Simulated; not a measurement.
## Single-point calculation, with input and output: BeB₃

- system: BeB₃ (P-1, 8 atoms in the cell)
- method: DFT, PBE, plane waves, PAW, no spin polarisation

The structure was made by swapping elements on the sites of another compound; it need not be a known phase.

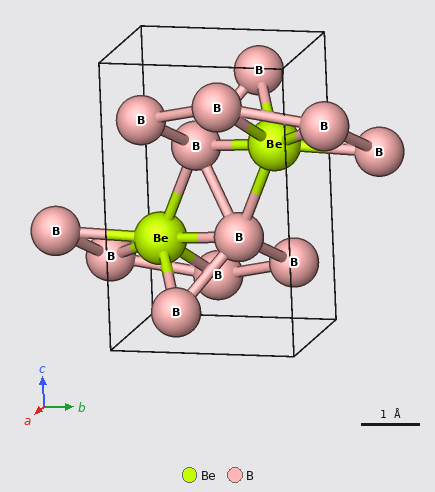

**Figure 1.** The structure as given in the input (ball-and-stick view of the cell of the calculation, seen slightly off an axis; bonded neighbours outside the cell are drawn too).

Input:
```yaml
crystal:
  lattice:
    - [3.2677323598, -0.0099690235, -0.0022969996]
    - [0.4168401878, 3.365439905, 0.0069231415]
    - [0.9162277851, 0.1902493297, 5.2858637436]
  atoms:
    - { symbol: Be, position: [0.6031684686, 0.8465315114, 0.6840071806] }
    - { symbol: Be, position: [0.3968315314, 0.1534684886, 0.3159928194] }
    - { symbol: B, position: [0.9129132631, 0.3452472781, 0.1291768911] }
    - { symbol: B, position: [0.0696229614, 0.7995856632, 0.2031409407] }
    - { symbol: B, position: [0.9303770386, 0.2004143368, 0.7968590593] }
    - { symbol: B, position: [0.4342401709, 0.3774893688, 0.6479058521] }
    - { symbol: B, position: [0.5657598291, 0.6225106312, 0.3520941479] }
    - { symbol: B, position: [0.0870867369, 0.6547527219, 0.8708231089] }
  symmetry: { detect: false }
basis:
  ecutwfc: 420
kpoints:
  mp_grid: { grid: [12, 12, 8] }
hamiltonian:
  xc: pbe
scf:
  occupations: { method: gaussian, width: 0.1 }
output:
  forces: true
  eigenvalues: true
  stress: true
accuracy: low
```

Run on 1 thread of Arm Neoverse V1, 112 GiB of memory available, shared host.

Command:
```bash
dft run input.yaml --threads 1 --pin off --max-ram 2560MiB --backend cpu --events-out ev --progress --plain --runs-dir out
```

What the program printed:
```
Engine: dft, aarch64-unknown-linux-gnu
Pseudopotentials: kind: paw
Pseudopotential: Be, paw, valence charge 2, recommended cutoff 420 eV (normal), Be.paw
Pseudopotential: B, paw, valence charge 3, recommended cutoff 420 eV (normal), B.paw
Functional definition: PBE
  parameter kappa = 0.804
  parameter beta = 0.06672455060314922
  exchange = pbe_x(kappa = kappa, mu = beta*pi^2/3)
  correlation = pbe_c(beta = beta)
Crystal: 8 atoms, lattice volume = 58.155 Å³
Basis set: ecut = 420 eV, 1143 PW (Γ), exchange–correlation on 48×48×72 points (8 copies of the dense FFT grid, shifted against one another)
Bands: 19, of which v1, the nominal top of the filled ones, is band 11 counted from 1 (10 counted from 0)
Symmetry: 1 space group operations
k-points: 580 of 1152 (time reversal used)
Non-local potential: Be, projectors of the file, l = 0: 2, l = 1: 2, l = 2: 1
Non-local potential: B, projectors of the file, l = 0: 2, l = 1: 2, l = 2: 1
PAW form: soft (Blöchl's): semilocal exchange-correlation on the pseudo side does not see the compensation charge
PAW one-centre angular grid: Be, 110 points (default); XC on 64 Gauss nodes
PAW one-centre angular grid: B, 110 points (default); XC on 64 Gauss nodes
Initial density: superposition of atomic densities (neutral atoms: chi_scale 0, normalization atom), corrected by the library's trained network
Initial wavefunctions: pseudopotential atomic-orbital guess
Functional: x = pbe(κ = 0.804, μ = 0.2195149727645171), c = pbe(β = 0.06672455060314922)
SCF iter   1: F=—  HF=-1120.084933 eV  |F-HF|=—  |Δ(HF+E_count)|=         —  Δρ=5.32e-3  dr2=1.59e-2  ethr=1.77e-3  ⟨swp⟩=5.5  Hψ=63554  notcnv=0  defer=365
preconditioner: auto → Kerker (q_TF=auto, 2.320 Å⁻¹)  [metal: Δε(μ)=0.003 eV  Ē_g=11.672 eV  σ=0.100 eV  W_gap=0.02  n_scr=12 (ndim 8)  ℏωp=22.8 eV  f_vac=0.000  D(μ)=0.93/eV (n_scr^D=2)]
SCF iter   2: F=—  HF=-1120.083199 eV  |F-HF|=—  |Δ(HF+E_count)|=   1.73e-3  Δρ=2.84e-3  dr2=4.99e-3  ethr=7.20e-5  ⟨swp⟩=1.2  Hψ=16450  notcnv=0  defer=562
SCF iter   3: F=—  HF=-1120.082404 eV  |F-HF|=—  |Δ(HF+E_count)|=   7.96e-4  Δρ=5.95e-4  dr2=2.33e-4  ethr=2.27e-5  ⟨swp⟩=2.8  Hψ=15966  notcnv=0  defer=562
SCF iter   4: F=—  HF=-1120.082363 eV  |F-HF|=—  |Δ(HF+E_count)|=   4.10e-5  Δρ=2.00e-4  dr2=3.22e-5  ethr=1.06e-6  ⟨swp⟩=2.0  Hψ=14896  notcnv=0  defer=562
SCF iter   5: F=—  HF=-1120.082324 eV  |F-HF|=—  |Δ(HF+E_count)|=   3.90e-5  Δρ=4.89e-5  dr2=1.72e-6  ethr=1.47e-7  ⟨swp⟩=2.0  Hψ=15721  notcnv=0  defer=562
SCF iter   6: F=-1120.082324 eV  HF=-1120.082324 eV  |F-HF|=4.25e-8  |Δ(HF+E_count)|=   3.26e-7  Δρ=9.65e-6  dr2=9.18e-8  ethr=4.55e-10  ⟨swp⟩=7.5  Hψ=57054  notcnv=0
SCF 1 converged in 6 iterations: F = -1120.082324 eV  dr2 = 9.18e-8
  greatest PAW one-centre occupation: 0.536 electrons in one spin orbital (limit 2), on the B atom at site 5 (counted from 0), in its partial waves of l = 0
```

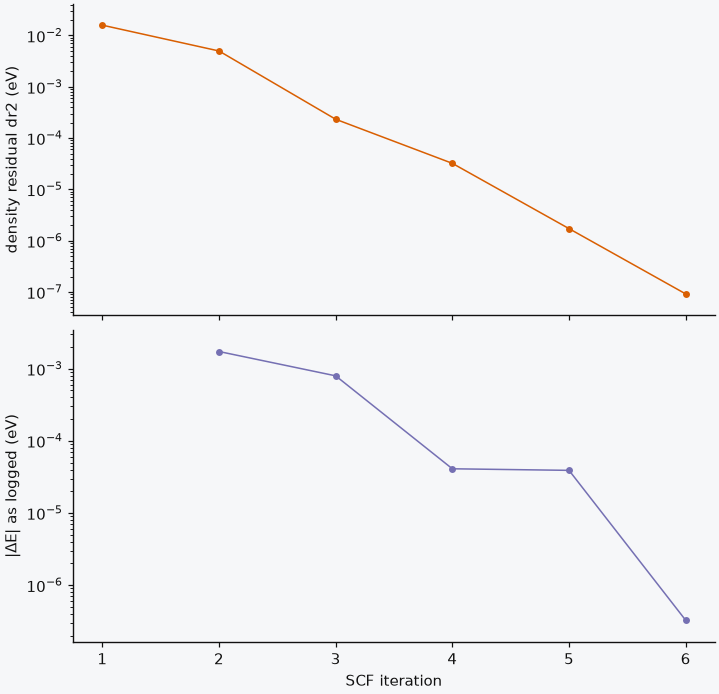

**Figure 2.** Convergence of the self-consistent field: density residual dr2 and size of the energy change against the SCF iteration. The residual falls at every step.

```
SCF converged after 6 iterations
Free energy (F): -1120.082324 eV
Harris-Foulkes:  -1120.082324 eV  (|F-HF|=4.25e-8)
Internal energy: -1120.077606 eV  (E = F + TS)
E sigma→0 (E₀):  -1120.079965 eV
Entropy (-TS):   -0.004718 eV (-0.590 meV/atom)
Fermi energy:    9.118425 eV
--- Per-component energies (eV) ---
  E_band       = 63.415750
  E_kinetic    = 338.996212
  E_local      = -143.551186  (includes V_loc(G=0)·N_el)
  E_nonlocal   = 77.478796
  E_hartree    = 40.744716
  E_xc         = -233.498186
  E_vxc        = -271.974903  (∫ρ·V_xc dr)
  E_paw        = -590.934472  (= ΣΔE_a)
  E_vpaw       = -19.023669  (= ΣTr[D̂ρ^β])
  E_aug_tail   = -0.000020  (compensation charges beyond the density's cutoff)
  E_ewald      = -609.313467
  E_smearing   = -0.004718  (= −TS)
  E_closure    = 0.000000  (closes the sum)
  Σ components = -1120.082324   (vs F -1120.082324, Δ=0.00e0)
--- Forces (eV/Å), atoms counted from 1 ---
  atom   1  Be    -0.00132587    -0.00061280    -0.00072395
  atom   2  Be     0.00132536     0.00061310     0.00072396
  atom   3  B     -0.00011725     0.00129174    -0.00026983
  atom   4  B     -0.00202266    -0.00174659    -0.00202222
  atom   5  B      0.00202250     0.00174698     0.00202176
  atom   6  B     -0.00259350    -0.00053130    -0.00109807
  atom   7  B      0.00259377     0.00053039     0.00109803
  atom   8  B      0.00011761    -0.00129205     0.00027029
  max |Σ_I F_I| component: 5.17e-7 eV/Å
--- Stress (GPa, compression-positive) ---
        0.007756      -0.014391       0.004005
       -0.014395      -0.002869       0.017374
        0.004000       0.017370      -0.010906
  P = ⅓ Tr σ = -0.0020 GPa (-0.020 kbar)
--- Band table (eV; the first three rows and the last of 580) ---
  k-point 0: bands = ["-5.6838", "-2.0354", "-1.0272", "3.3125", "4.2596", "5.1581", "5.6564", "6.3922", "6.9562", "7.0631", "7.5228", "8.2174", "11.2154", "13.5114", "14.2057", "14.9789", "15.9123", "16.0182", "17.4368"]
  k-point 1: bands = ["-5.6268", "-2.5618", "-0.3902", "3.3429", "4.2746", "5.1425", "5.6492", "6.2342", "6.6681", "6.7565", "7.8746", "8.2972", "11.2939", "13.6294", "13.9758", "15.1549", "15.5530", "16.5717", "17.2942"]
  k-point 2: bands = ["-5.4613", "-3.2827", "0.6630", "3.4237", "4.3028", "5.0346", "5.5379", "5.7151", "6.2740", "6.4266", "8.1537", "8.6422", "11.3680", "13.5862", "13.9890", "14.9896", "16.0387", "16.9386", "17.2047"]
  k-point 579: bands = ["-2.1171", "-0.8639", "-0.1779", "0.4066", "1.0663", "2.2697", "2.8839", "3.4679", "5.6582", "6.0602", "7.2561", "10.9703", "11.7127", "13.1191", "13.3465", "14.4505", "19.1923", "20.3249", "20.4357"]
```

Results in brief:

| quantity | value |
| --- | --- |
| outcome | converged |
| space group (tolerance 0.01 Å) | P-1 (2) |
| electrons treated | 22 |
| free energy | −1120.0823 eV |
| Fermi energy | 9.118 eV |
| gap on the k-point mesh | none (metallic) |
| pressure | 0.00 GPa |
| largest force (length of the vector) | 0.003 eV/Å |
| wall time | 73 s |
| peak memory | 0.86 GiB |

Notes:

Settings chosen away from the usual ones: accuracy set to low; crystal.symmetry set to {"detect": false}. These settings are looser than, or depart from, a standard set-up, so the numbers are not reference values for this system. The input asks for low accuracy.
